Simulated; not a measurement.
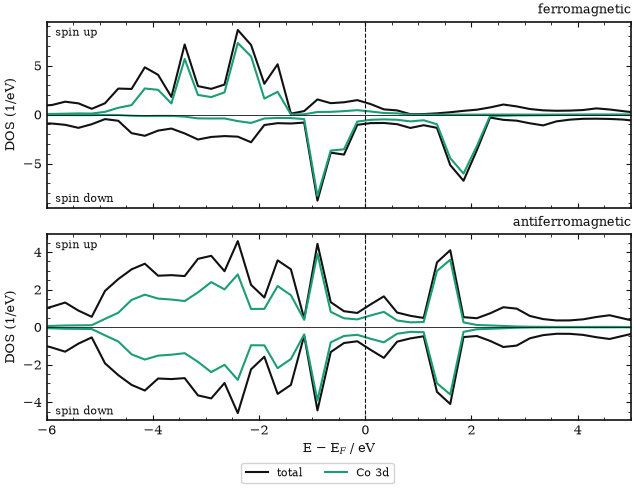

Spin-resolved densities of states of CoHBr, space group P4/nmm (No. 129), 6 atoms in the cell, in two magnetic states on the same cell (spin down negative; each from its own Fermi level). DFT with r2SCAN, PAW plane waves, spin-polarised, 6×6×4 k mesh, Fermi-Dirac smearing of 0.1 eV.

Q: How does the magnetic order change the electronic structure?

A: Ferromagnetic: net moment 4.9 μB, local moments 5.0 μB in all, metal; antiferromagnetic: net moment 0.0 μB, local moments 4.8 μB in all, metal.

Q: Which of these states is lowest in energy?

A: The antiferromagnetic one; the ferromagnetic state lies 13 meV an atom higher. Other orders weren't compared here.

The structure was built from a prototype or by substitution, so it need not be a known phase. The atoms aren't at rest in this cell (largest force 0.6 eV/Å), so the relaxed material can differ.

Cost: of two timed runs behind this (inputs of 6 atoms), the shorter took 85 s of wall time and the longer 2.6 min, on one thread (processor not recorded). The program was a development build.
